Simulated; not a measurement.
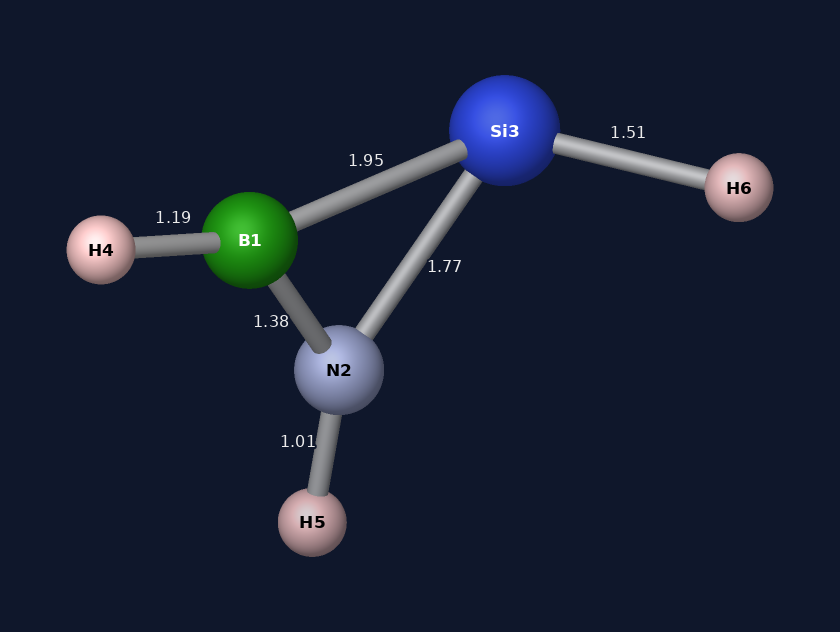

The numbers beside the sticks are distances in Å. Sticks don't show bond order. The species is neutral and a spin doublet. Computed geometry: PBE0-D4/def2-TZVP optimisation. No frequency run is at hand to confirm it as a minimum.

Q: Assign a bond order to each marked bond.

A: B1–N2 single; B1–Si3 single; B1–H4 single; N2–Si3 single; N2–H5 single; Si3–H6 single. This is one Lewis structure.

Q: Write the SMILES.

A: B1N[SiH]1

Cost: the PBE0-D4/def2-TZVP relaxation behind this (6 atoms in its input) took 24 s of wall time on 2 threads of Arm Neoverse V1. The host was shared, and the program was a development build.
